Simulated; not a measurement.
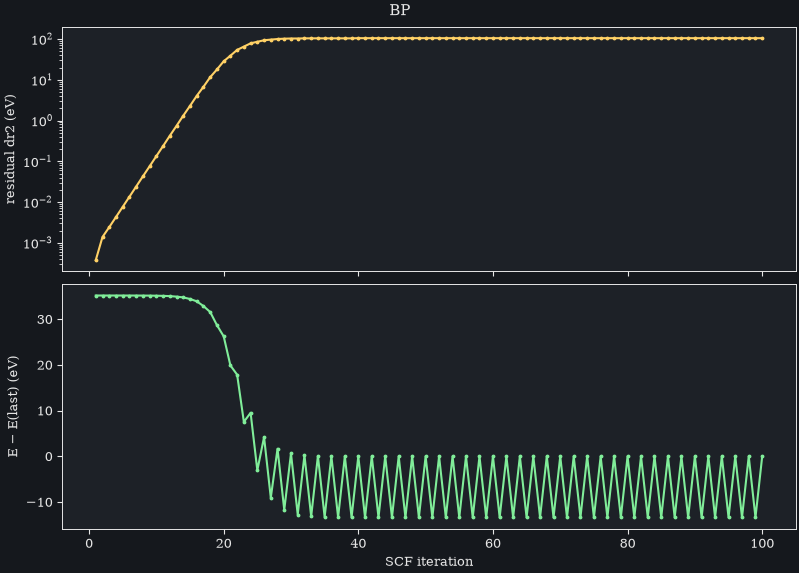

The plot shows the SCF iterations of a calculation: density residual dr2, Harris–Foulkes energy less its last value. The starting density is a sum of atomic densities corrected by a trained network, so the first residual is already small.

BP (2 atoms in the cell), run with an electronic-structure code.

```
crystal:
  lattice:
    - [0.0, 2.378372, 2.378372]
    - [2.378372, 0.0, 2.378372]
    - [2.378372, 2.378372, 0.0]
  atoms:
    - { symbol: P, position: [0.25, 0.25, 0.25] }
    - { symbol: B, position: [0.0, 0.0, 0.0] }
  symmetry: { tolerance: 0.0003 }
kpoints:
  mp_grid: { grid: [7, 7, 7], shift: [0, 0, 0] }
magnetization:
  spin_polarized: false
scf:
  occupations: { method: methfessel_paxton, width: 0.053 }
  mixing: { algorithm: anderson, beta: 0.95, ndim: 1, preconditioner: none }
  max_iter: 100
hamiltonian:
  pseudopotentials: { kind: paw }
  xc: pbe
basis:
  ecutwfc: 420
output:
  forces: true
  stress: true
  eigenvalues: true
```

Launched with:
```bash
dft run input.yaml --threads 1 --pin off --max-ram 2560MiB --backend cpu --events-out ev --progress --plain --runs-dir out
```

### How did this run end?

It did not converge: it stopped after 100 iterations. The residual first climbs from 4 × 10⁻⁴. In the end the energy jumps back and forth between two values on alternate steps while the residual stays near 110, so the iteration is locked in a two-step cycle.

### What is the residual at the start and at the end?

It starts near 4 × 10⁻⁴ and ends near 100 eV.

### What lies behind the failure?

The input holds a fault, mixing far too strong: scf.mixing set to {"algorithm": "anderson", "beta": 0.95, "ndim": 1, "preconditioner": "none"}.

Time and hardware: the run behind this (2 atoms in its input) lasted 6.2 s of wall time on one thread (processor not recorded). The program was a development build.
